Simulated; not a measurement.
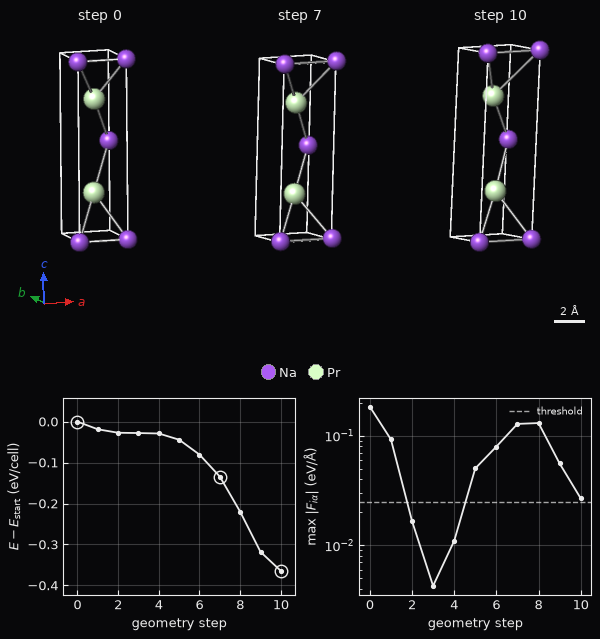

Frames of a relaxation of crystalline NaPr (a generated structure, set up in P1) (coarse preliminary run), marked on the history of the run. A ball-and-stick model of the cell of the calculation, seen slightly off an axis.

The calculation used DFT PBE, scalar-relativistic, plane waves, PAW; 4f electrons in the core of a trivalent norm-conserving potential. Settings: plane-wave cutoff 660 eV; k-point mesh 6 × 6 × 2; occupations gaussian; smearing width 0.2 eV; no spin polarisation; cell and atoms relaxed; force threshold 0.025 eV/Å; at most 60 steps.

### What happens along the run?

The run was cut off at its time limit before the relaxation converged, so the last structure is only a point on the way. A Pr atom moves most relative to the cell: 0.36 Å roughly along [−3 3 −1]. Largest moves by element: Pr 0.36 Å, Na 0.13 Å. The drawn cell changes as follows: a 3.445 → 3.514 Å (+2.0 %), b 3.465 → 3.516 Å (+1.5 %), c 12.246 → 12.919 Å (+5.5 %), α 88.5° → 94.8°, β 90.3° → 85.3°, γ 90.4° → 117.7°; the volume changes by −3.7 %. Among the contacts that change: Na–Na 4.871 → 3.635 Å, Pr–Pr 4.871 → 3.635 Å, Na–Pr 3.740 → 4.823 Å, Na–Pr 3.838 → 4.760 Å. The space group stays P1 (No. 1). After 10 geometry steps the energy has fallen by 0.365 eV per cell of the calculation. The largest force component goes from 0.18 to 0.027 eV/Å. Pressure: −0.18 GPa at the start and −0.04 GPa at the end. From step 0 to 7: a Pr atom moves most (0.13 Å), volume −0.7 %, energy −0.134 eV per cell of the calculation. From step 7 to 10: a Pr atom moves most (0.25 Å), volume −3.0 %, energy −0.230 eV per cell of the calculation.

```csv
step,"E − E(0), meV/atom","largest force component, eV/Å","pressure, GPa","volume, Å³/atom"
0,0.00,0.1837,-0.18,36.528
1,-4.67,0.0925,-0.11,36.300
2,-6.79,0.0167,0.06,35.926
3,-6.97,0.0043,0.02,35.986
4,-7.23,0.0110,-0.02,36.042
5,-11.04,0.0504,-0.20,36.232
6,-20.13,0.0795,-0.25,36.120
7,-33.56,0.1281,-0.34,36.256
8,-55.03,0.1304,-0.13,35.532
9,-79.52,0.0558,0.22,34.759
10,-91.16,0.0269,-0.04,35.161
```

Timing: the PBE cell relaxation behind this (4 atoms in its input) was stopped at its time limit after 9.6 min of wall time on one thread of AMD EPYC (Zen 3), with a peak memory of 0.54 GiB. Launch command: `dft run input.yaml --threads 1 --pin off --max-ram 2560MiB --backend cpu --events-out ev --progress --plain --runs-dir out`. The host was shared, so the time is rough. The program was a development build.
